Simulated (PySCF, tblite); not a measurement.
# C4H8O: tautomers, NMR shifts, electronic excitations, part 3 of 3

tblite 0.8.0 and PySCF 2.14.0. Atoms count from 0. The steps go on from the part before.

## 20. NMR shifts (C4H8O, CC/C=C/O): GIAO PBE0/pcSseg-1

Job settings and geometry (Å):

```
{"job": {"kind": "nmr", "xc": "PBE0", "basis": "pcSseg-1", "pop": false}, "charge": 0, "multiplicity": 1}
C     -1.793323     0.444862     0.365379
C     -0.720731    -0.630718     0.219112
C      0.673614    -0.099505     0.342607
C      1.582528    -0.146402    -0.637619
O      2.846447     0.319791    -0.600274
H     -1.716245     0.954196     1.339442
H     -1.689583     1.212953    -0.416481
H     -2.805277     0.016873     0.293289
H     -0.831128    -1.136757    -0.754831
H     -0.889356    -1.410966     0.983591
H      0.947759     0.372839     1.296814
H      1.357886    -0.600473    -1.608961
H      3.010244     0.710600     0.266363
```

Method: GIAO PBE0/pcSseg-1 NMR shielding, non-relativistic, gas phase.

The log of the run:

```text
coarse grid: 10392 points
cycle   1  E = -232.0308013477  dE =  4.779e-01  |g| = 5.821e-01  |ddm| = 3.013e+00
cycle   2  E = -232.0000990676  dE =  3.070e-02  |g| = 7.297e-01  |ddm| = 9.150e-01
cycle   3  E = -232.0990487933  dE = -9.895e-02  |g| = 7.738e-02  |ddm| = 5.165e-01
cycle   4  E = -232.1000703440  dE = -1.022e-03  |g| = 3.139e-02  |ddm| = 7.318e-02
cycle   5  E = -232.1002724877  dE = -2.021e-04  |g| = 1.173e-02  |ddm| = 3.283e-02
cycle   6  E = -232.1003040388  dE = -3.155e-05  |g| = 3.441e-03  |ddm| = 1.193e-02
cycle   7  E = -232.1003068775  dE = -2.839e-06  |g| = 3.460e-04  |ddm| = 2.790e-03
final grid: 99016 points
cycle   8  E = -232.1397868705  dE = -2.123e-05  |g| = 8.787e-03  |ddm| = 1.946e-02
cycle   9  E = -232.1397693641  dE =  1.751e-05  |g| = 1.275e-02  |ddm| = 1.531e-02
cycle  10  E = -232.1398034371  dE = -3.407e-05  |g| = 1.808e-03  |ddm| = 9.872e-03
cycle  11  E = -232.1398041728  dE = -7.356e-07  |g| = 1.792e-04  |ddm| = 1.425e-03
cycle  12  E = -232.1398041768  dE = -4.065e-09  |g| = 1.193e-04  |ddm| = 2.084e-04
cycle  13  E = -232.1398041801  dE = -3.295e-09  |g| = 1.575e-05  |ddm| = 9.690e-05
cycle  14  E = -232.1398041802  dE = -5.463e-11  |g| = 5.967e-06  |ddm| = 1.901e-05
converged SCF energy = -232.1398041802

GIAO shielding tensors (ppm)
atom      isotropic    diamagn.    paramagn.     s11        s22        s33       span
  0 C      165.807     247.102     -81.294    152.448    160.837    184.137     31.689
  1 C      159.562     245.365     -85.804    148.467    160.186    170.032     21.565
  2 C       76.731     258.661    -181.931    -13.994    105.639    138.547    152.542
  3 C       33.372     253.666    -220.293    -70.249     69.669    100.697    170.946
  4 O      217.070     387.368    -170.298    156.556    245.372    249.283     92.726
  5 H       30.311      29.699       0.612     26.628     28.515     35.790      9.162
  6 H       30.450      29.946       0.504     26.830     28.753     35.766      8.936
  7 H       30.141      28.457       1.685     25.932     27.392     37.100     11.167
  8 H       29.605      31.269      -1.665     25.412     29.235     34.166      8.754
  9 H       29.244      29.816      -0.572     24.212     28.273     35.247     11.035
 10 H       26.743      33.343      -6.600     24.602     26.292     29.335      4.733
 11 H       25.023      30.776      -5.753     22.769     24.029     28.272      5.502
 12 H       28.054      32.209      -4.155     21.630     27.268     35.264     13.634
```

Wall time 12 s (1 thread of Arm Neoverse N1, shared host); peak memory 0.63 GiB.

Shifts follow as δ = σ(reference) − σ, with reference shieldings (ppm) from runs at the same level and on the same kind of geometry: 1H TMS 31.27, 13C TMS 184.4, 17O H2O 334.6. The references are single molecules in the gas phase, so shifts against H2O, NH3, PH3, H3PO4 or CFCl3 are not on the usual liquid scales and can be off by tens of ppm. Atoms listed in one row are averaged.

```csv
atoms,environment,σ (ppm),δ (ppm),δ scaled to CDCl3
C3,alkene carbon bearing oxygen,33.4,151.0,146.2
C2,β carbon of an enol-ether or enamine type C=C,76.7,107.7,104.1
C1,allylic sp3 CH2,159.6,24.8,23.6
C0,methyl carbon,165.8,18.6,17.6
H11,hydrogen on an alkene carbon bearing oxygen,25.02,6.24,6.13
H10,hydrogen on a β carbon of an enol-ether or enamine type C=C,26.74,4.52,4.50
H12,hydrogen on an enol oxygen,28.05,3.21,–
"H8, H9",hydrogen on an allylic sp3 CH2,29.42,1.84,1.96
"H5, H6, H7",hydrogen on a methyl carbon,30.30,0.97,1.13
O4,enol oxygen,217.1,117.5,–
```

The scaled column applies a straight-line fit of computed shieldings to shifts measured in CDCl3 (root-mean-square error 0.21 ppm for H, 2.0 ppm for C).

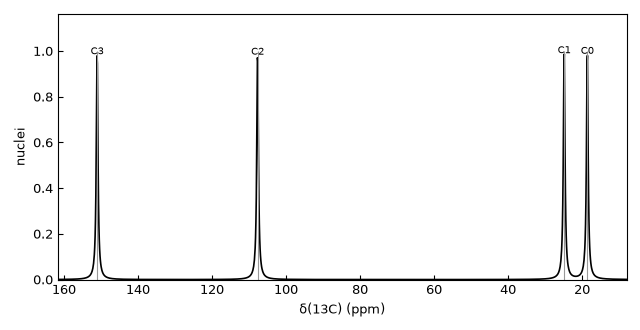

13C lines at the computed shifts, without couplings. Lines are broadened to a width of 0.53 ppm (Lorentzian).

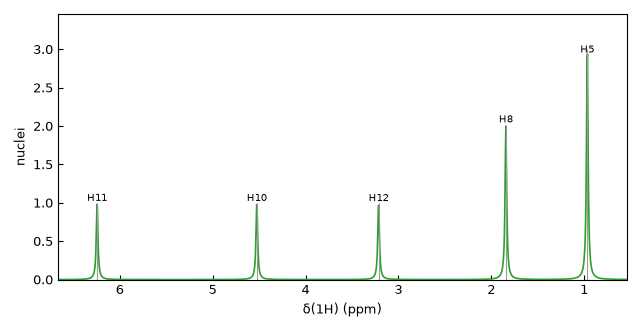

1H lines at the computed shifts, without couplings. Lines are broadened to a width of 0.02 ppm (Lorentzian).

## 21. Electronic excitations: TDDFT B3LYP/def2-SVPD

Job settings and geometry (Å):

```
{"job": {"kind": "uv", "xc": "B3LYP", "basis": "def2-SVPD", "nstates": 6, "ntriplets": 0}, "charge": 0, "multiplicity": 1}
C     -1.315284     0.466982     0.922048
C     -0.644914    -0.617171     0.091024
C      0.877675    -0.612290     0.209686
C      1.506065     0.618114    -0.384758
O      2.358728     1.283550     0.137136
H     -2.409961     0.432216     0.817649
H     -1.076579     0.353049     1.991145
H     -0.985592     1.474317     0.620726
H     -0.924196    -0.501781    -0.971222
H     -1.021993    -1.607601     0.390990
H      1.215484    -0.700684     1.254040
H      1.293799    -1.472287    -0.347043
H      1.116133     0.885163    -1.406017
```

Level: TDDFT B3LYP/def2-SVPD, vertical, gas phase, core orbitals frozen in the response.

The log of the run:

```text
coarse grid: 10392 points
cycle   1  E = -232.1199822766  dE =  4.047e-01  |g| = 7.900e-01  |ddm| = 4.636e+00
cycle   2  E = -231.6124122908  dE =  5.076e-01  |g| = 1.761e+00  |ddm| = 3.139e+00
cycle   3  E = -232.2468197770  dE = -6.344e-01  |g| = 1.761e-01  |ddm| = 2.487e+00
cycle   4  E = -232.2535328415  dE = -6.713e-03  |g| = 7.444e-02  |ddm| = 2.712e-01
cycle   5  E = -232.2548634294  dE = -1.331e-03  |g| = 1.036e-02  |ddm| = 9.365e-02
cycle   6  E = -232.2548871081  dE = -2.368e-05  |g| = 3.354e-03  |ddm| = 1.959e-02
cycle   7  E = -232.2548895002  dE = -2.392e-06  |g| = 9.650e-04  |ddm| = 5.231e-03
final grid: 99016 points
cycle   8  E = -232.3047388213  dE = -3.187e-05  |g| = 5.675e-03  |ddm| = 7.991e-02
cycle   9  E = -232.3047240817  dE =  1.474e-05  |g| = 1.015e-02  |ddm| = 1.544e-02
cycle  10  E = -232.3047457374  dE = -2.166e-05  |g| = 1.814e-03  |ddm| = 1.016e-02
cycle  11  E = -232.3047464192  dE = -6.818e-07  |g| = 1.226e-04  |ddm| = 1.788e-03
cycle  12  E = -232.3047464226  dE = -3.332e-09  |g| = 5.642e-05  |ddm| = 3.747e-04
cycle  13  E = -232.3047464233  dE = -7.562e-10  |g| = 1.573e-05  |ddm| = 9.891e-05
converged SCF energy = -232.3047464233

Static polarisability (au): isotropic 53.926, principal 50.157 50.895 60.726

Singlet excitations
state   eV       nm        f      main configurations
  1   4.2439    292.1   0.00009   H->L 0.99
  2   6.8223    181.7   0.00995   H->L+1 0.94
  3   7.3463    168.8   0.04848   H->L+3 0.79, H->L+2 0.16
  4   7.4552    166.3   0.00446   H-1->L 0.93
  5   7.4738    165.9   0.00362   H->L+2 0.78, H->L+3 0.16
  6   7.6608    161.8   0.02090   H->L+4 0.91
```

Run time: 21 s. Hardware: 1 thread of Arm Neoverse N1, shared host; peak memory 0.75 GiB.

Frontier orbitals and where they lie:

```csv
orbital,eV,atoms
HOMO−3,-9.94,"C0 24 %, C1 24 %, H7 12 %"
HOMO−2,-9.68,"C2 21 %, C0 18 %, O4 17 %"
HOMO−1,-9.59,"C1 26 %, C0 19 %, H8 16 %"
HOMO,-7.22,"O4 60 %, C3 16 %, C2 10 %"
LUMO,-1.11,"C3 40 %, O4 34 %, C2 8 %"
LUMO+1,0.42,"C1 16 %, C0 14 %, C3 10 %"
LUMO+2,1.01,"C0 19 %, H6 15 %, H12 9 %"
```

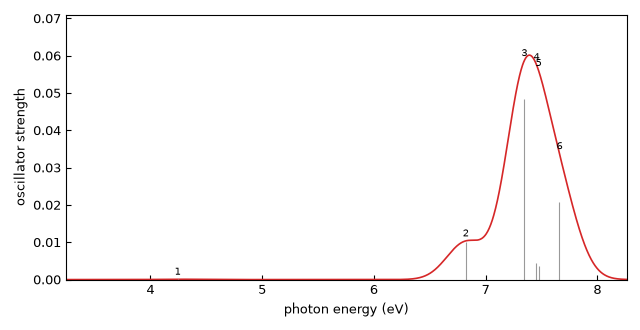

Absorption spectrum from the 6 singlet states computed; above the last one it falls off for lack of states. Lines are broadened to a width of 0.40 eV (Gaussian).

Further results of this job:

```csv
property,computed
dipole moment (D),3.07
polarisability (Å³),7.99
HOMO–LUMO gap (eV),6.12
−ε(HOMO) (eV),7.22
```

## 22. Electronic excitations (C₄H₈O, CC/C=C/O): TDDFT B3LYP/def2-SVPD

Job settings and geometry (Å):

```
{"job": {"kind": "uv", "xc": "B3LYP", "basis": "def2-SVPD", "nstates": 6, "ntriplets": 0}, "charge": 0, "multiplicity": 1}
C     -1.793323     0.444862     0.365379
C     -0.720731    -0.630718     0.219112
C      0.673614    -0.099505     0.342607
C      1.582528    -0.146402    -0.637619
O      2.846447     0.319791    -0.600274
H     -1.716245     0.954196     1.339442
H     -1.689583     1.212953    -0.416481
H     -2.805277     0.016873     0.293289
H     -0.831128    -1.136757    -0.754831
H     -0.889356    -1.410966     0.983591
H      0.947759     0.372839     1.296814
H      1.357886    -0.600473    -1.608961
H      3.010244     0.710600     0.266363
```

Method: TDDFT B3LYP/def2-SVPD, vertical, gas phase, core orbitals frozen in the response.

The log of the run:

```text
coarse grid: 10392 points
cycle   1  E = -232.1611277048  dE =  4.181e-01  |g| = 6.156e-01  |ddm| = 5.009e+00
cycle   2  E = -232.0862539797  dE =  7.487e-02  |g| = 8.829e-01  |ddm| = 1.568e+00
cycle   3  E = -232.2414874855  dE = -1.552e-01  |g| = 1.017e-01  |ddm| = 8.376e-01
cycle   4  E = -232.2432422588  dE = -1.755e-03  |g| = 4.617e-02  |ddm| = 1.674e-01
cycle   5  E = -232.2437103205  dE = -4.681e-04  |g| = 1.659e-02  |ddm| = 7.107e-02
cycle   6  E = -232.2437787010  dE = -6.838e-05  |g| = 3.921e-03  |ddm| = 2.591e-02
cycle   7  E = -232.2437824490  dE = -3.748e-06  |g| = 4.790e-04  |ddm| = 5.847e-03
final grid: 99016 points
cycle   8  E = -232.2921667954  dE = -3.520e-05  |g| = 4.505e-03  |ddm| = 1.062e-01
cycle   9  E = -232.2921633141  dE =  3.481e-06  |g| = 5.811e-03  |ddm| = 1.387e-02
cycle  10  E = -232.2921720774  dE = -8.763e-06  |g| = 1.028e-03  |ddm| = 7.537e-03
cycle  11  E = -232.2921723192  dE = -2.419e-07  |g| = 1.379e-04  |ddm| = 1.252e-03
cycle  12  E = -232.2921723231  dE = -3.880e-09  |g| = 5.676e-05  |ddm| = 2.707e-04
cycle  13  E = -232.2921723239  dE = -8.121e-10  |g| = 1.035e-05  |ddm| = 1.086e-04
converged SCF energy = -232.2921723239

Static polarisability (au): isotropic 57.853, principal 46.387 52.438 74.733

Singlet excitations
state   eV       nm        f      main configurations
  1   5.4909    225.8   0.00077   H->L 0.99
  2   6.1256    202.4   0.06847   H->L+2 0.54, H->L+1 0.43
  3   6.3576    195.0   0.01051   H->L+3 0.95
  4   6.6398    186.7   0.25210   H->L+1 0.47, H->L+2 0.37
  5   7.0390    176.1   0.02440   H->L+4 0.90
  6   7.5196    164.9   0.01903   H->L+5 0.97
```

Run time: 20 s. Hardware: 1 thread of Arm Neoverse N1, shared host; peak memory 0.75 GiB.

The orbitals next to the gap, with their largest atomic shares:

```csv
orbital,eV,atoms
HOMO−3,-10.08,"O4 24 %, C0 16 %, C3 14 %"
HOMO−2,-9.51,"C0 21 %, C1 20 %, C2 16 %"
HOMO−1,-9.30,"C1 26 %, C0 20 %, H8 14 %"
HOMO,-6.26,"C2 34 %, C3 25 %, O4 22 %"
LUMO,0.33,"O4 39 %, H12 27 %, H10 12 %"
LUMO+1,0.42,"C3 27 %, C2 20 %, C0 10 %"
LUMO+2,0.82,"C0 17 %, C2 14 %, C1 14 %"
```

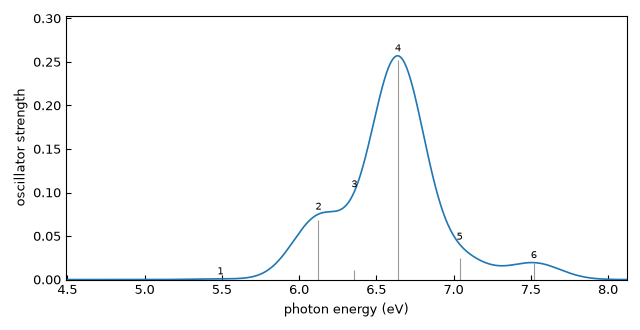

Absorption spectrum from the 6 singlet states computed; above the last one it falls off for lack of states. Lines are broadened to a width of 0.40 eV (Gaussian).

Ground-state properties from the same run:

```csv
property,computed
dipole moment (D),1.16
polarisability (Å³),8.57
HOMO–LUMO gap (eV),6.59
−ε(HOMO) (eV),6.26
```

## 23. Spectra of the species

Job settings and geometry (Å):

```
{"job": {"kind": "ta", "tautomers": ["CCC=CO"], "geom": {"xc": "PBE0", "basis": "def2-SVP", "d3": "d3bj", "grid": 1}, "hess": 1, "level": {"xc": "wB97X", "basis": "def2-TZVP", "d3": "d3bj", "solvents": ["chloroform", "methanol", "dichloromethane"]}, "spectra": true}, "charge": 0, "multiplicity": 1}
C     -1.315284     0.466982     0.922048
C     -0.644914    -0.617171     0.091024
C      0.877675    -0.612290     0.209686
C      1.506065     0.618114    -0.384758
O      2.358728     1.283550     0.137136
H     -2.409961     0.432216     0.817649
H     -1.076579     0.353049     1.991145
H     -0.985592     1.474317     0.620726
H     -0.924196    -0.501781    -0.971222
H     -1.021993    -1.607601     0.390990
H      1.215484    -0.700684     1.254040
H      1.293799    -1.472287    -0.347043
H      1.116133     0.885163    -1.406017
```

The log of the run:

```text
nmr CCCC=O +0: GIAO PBE0/pcSseg-1 NMR shielding, non-relativistic, gas phase
nmr CC/C=C/O +0: GIAO PBE0/pcSseg-1 NMR shielding, non-relativistic, gas phase
uv CCCC=O +0: TDDFT B3LYP/def2-SVPD, vertical, gas phase, core orbitals frozen in the response
uv CC/C=C/O +0: TDDFT B3LYP/def2-SVPD, vertical, gas phase, core orbitals frozen in the response
```

It took 66 s on 1 thread of Arm Neoverse N1, shared host; peak memory 0.75 GiB.

This step only lists the spectra that were run on the species above.

## 24. Results

This closing draws on all 3 parts.

```
                                                              quantity                        value
                             strongest single infrared mode (GFN2-xTB)        1796 cm⁻¹, 303 km/mol
                                          zero-point energy (GFN2-xTB)                69.7 kcal/mol
                                                           point group                           C1
                                  rotational constants (main isotopes)        10.38, 2.92, 2.54 GHz
              ΔH above the first form, form 0 (wB97X-D3(BJ)/def2-TZVP)                   0.0 kJ/mol
              ΔH above the first form, form 1 (wB97X-D3(BJ)/def2-TZVP)                  45.7 kJ/mol
                                13C shifts against TMS (PBE0/pcSseg-1)  206.9, 48.2, 19.1, 15.4 ppm
1H shifts against TMS (PBE0/pcSseg-1, means over atoms taken as alike)   9.67, 2.07, 1.68, 0.89 ppm
                                17O shifts against H2O (PBE0/pcSseg-1)                    721.8 ppm
                                      lowest singlet (B3LYP/def2-SVPD)  4.24 eV (292 nm), f = 0.000
                              brightest single state of those computed  state 3, 7.35 eV, f = 0.048
```

All 33 modes are real, so the xTB geometry is a minimum. The strongest single mode, at 1796 cm⁻¹, moves mainly C3 and O4. Unscaled tight-binding wavenumbers are off by several per cent, some by more. Its intensities can rank the bands wrongly. Over 3 steps the energy fell by 0.034 eV; of the close pairs, C3–H12 changed most, 1.110 to 1.125 Å (PBE0/def2-SVP). At wB97X-D3(BJ)/def2-TZVP the ΔH above the first form runs from 0.0 kJ/mol (form 0) to 45.7 kJ/mol (form 1). C3 (aldehyde carbonyl carbon) lies farthest downfield among carbon, at 206.9 ppm; low-lying n→π* states of the double bond to the heteroatom give a large paramagnetic term (-272 ppm). The most deshielded hydrogen is H12 (hydrogen on an aldehyde carbonyl carbon), at 9.67 ppm: the C=O anisotropy and electron withdrawal place aldehyde protons far downfield. At PBE0/pcSseg-1: Shielding is most anisotropic at O4 (span 1356 ppm, paramagnetic term -784 ppm). The first singlet state (HOMO→LUMO 0.99) lies at 4.24 eV and is dark; of the 6 states computed, the strongest absorption comes from state 3 at 7.35 eV. States above −ε(HOMO) lie where TDDFT describes them poorly and they hang on the basis; the brightest is among them.
